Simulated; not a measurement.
# CsPbCl3 (model cell, started as cubic perovskite with Pb in the octahedra), mode at q = (-0.5, -0.5, -0.5) of 48.0i cm⁻¹, pattern of space group no. 167: energy from the parent against largest atomic shift, fitted and tested on a withheld row

System: CsPbCl3 (model cell, started as cubic perovskite with Pb in the octahedra), mode at q = (-0.5, -0.5, -0.5) of 48.0i cm⁻¹, pattern of space group no. 167, 2 Cs, 2 Pb and 6 Cl in the cell. Cell as run: a = 7.945, b = 7.945, c = 7.945 Å, angles 90.0, 60.0, 60.0°, 10 atoms. From the study “CsPbCl3 (model cell, started as cubic perovskite with Pb in the octahedra): following an unstable mode”.

Method: DFT PBEsol, scalar-relativistic, plane waves, PAW; PAW set soft_1. Settings shared by all rows: cutoff 420 eV. Each path keeps the symmetry of its pattern, so a lower phase may lie along a pattern not tried. Spin-orbit coupling is left out, which can matter for the heavy elements here. The starting cell was built on a prototype and not taken from a measurement, so the phase need not exist.

The table, with one value held back:

| largest atomic shift (Å) | energy from the parent (meV/atom) |
| --- | --- |
| 0 | 0.00 |
| 0.04 | -0.14 |
| 0.08 | -0.57 |
| 0.14 | -1.69 |
| 0.22 | -3.90 |
| 0.32 | -7.17 |
| 0.45 | ? |
| 0.6 | -6.82 |

Q: What energy from the parent should the row at largest atomic shift = 0.45 Å hold? Fit a suitable law to the other rows.

**Law.** Measured from the parent, where it is zero, the energy is expanded in even powers of the amplitude, as for a mode whose two signs are alike. In symbols, E = c2 u² + c4 u⁴ + c6 u⁶, with energy from the parent in meV/atom.

**Fit.** Least squares on 6 rows gives c2 = -90.0219, c4 = 194.514 and c6 = 8.1206.

| largest atomic shift (Å) | computed | fit | computed − fit |
| --- | --- | --- | --- |
| 0.04 | -0.14 | -0.144 | 0.004 |
| 0.08 | -0.57 | -0.568 | -0.002 |
| 0.14 | -1.69 | -1.690 | 0.000 |
| 0.22 | -3.90 | -3.900 | 0.000 |
| 0.32 | -7.17 | -7.170 | 0.000 |
| 0.6 | -6.82 | -6.820 | 0.000 |

The quadratic term is negative, so the parent is unstable along this mode; the fit's minimum lies at u = 0.478 Å, 10.3 meV/atom down.

**Prediction.** At largest atomic shift = 0.45 Å the law predicts -10.186 meV/atom. The computed value is -10.20 meV/atom, 0.014 below the prediction (0.1 % of it). The row lies between fitted rows, so this is an interpolation. The miss is 8.7 times the rms residual of the fit, 0.002.

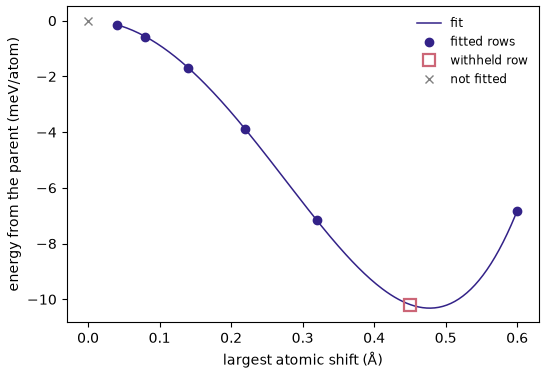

The rows, the fitted law and the withheld row.

Wall times in the study that this comes from, which may hold more runs than are used here (PBEsol, CsPbCl3, cutoff 420 eV), all on 4 threads of Arm Neoverse V1, shared host:

| run | atoms | k-mesh | q-mesh | runs | wall time |
| --- | --- | --- | --- | --- | --- |
| SCF | 5 | 4×4×4 | – | 2 | 1.3 to 5.8 s each |
| cell relaxation | 5 | 4×4×4 | – | 3 | 2.5 to 6.6 s each |
| DFPT phonons | 5 | 4×4×4 | – | 1 | 48 s |
| cell relaxation | 5 | 8×8×8 | – | 1 | 11 s |
| DFPT phonons | 5 | 8×8×8 | – | 1 | 2.8 min |
| DFPT phonons | 5 | 8×8×8 | 2×2×2 | 1 | 6.8 min |
| SCF | 10 | 6×6×6 | – | 19 | 6.4 to 22 s each |
| cell relaxation | 10 | 6×6×6 | – | 2 | 25 to 66 s each |
| DFPT phonons | 10 | 6×6×6 | – | 1 | 19 min |

[Hosts, paths, dates, database ids (printed as entryN), source tags and the programs' standing remarks are cut or masked in the printed files.]
